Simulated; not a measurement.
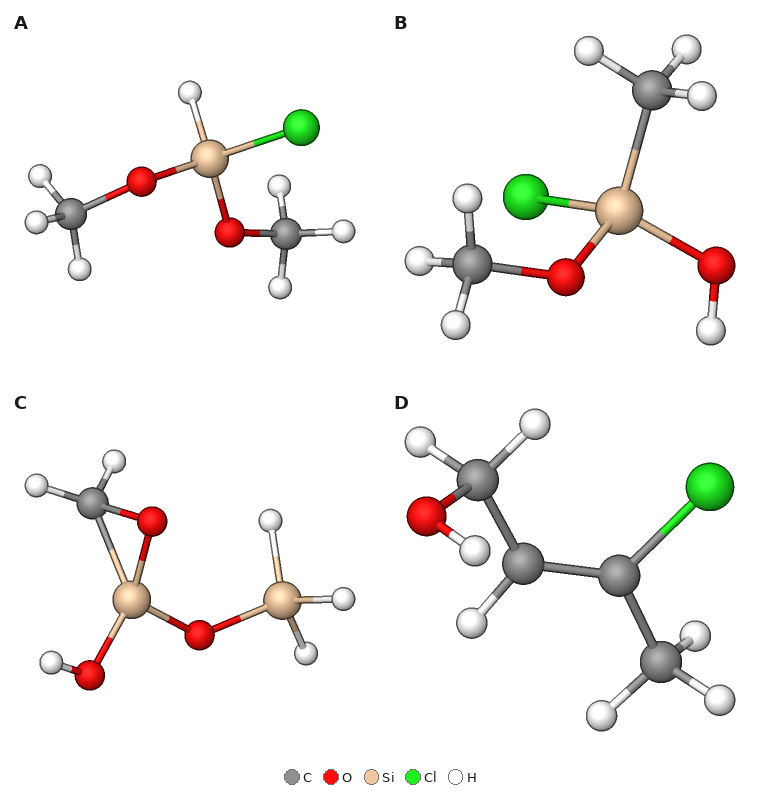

The picture comes from a calculation with the program.

Which panel belongs to which SMILES?
(1) CO[Si@@](C)(O)Cl
(2) CO[SiH](Cl)OC
(3) C/C(Cl)=C/CO
(4) O[Si@@]1(O[SiH3])CO1

A is (2), B is (1), C is (4), D is (3).

Time and hardware: 4 timed runs behind this took 15 to 49 s of wall time each, on 2 threads of AMD EPYC 7R13, plus one NVIDIA H100 GPU for 3 of the runs. Shared hosts and GPUs; development build.
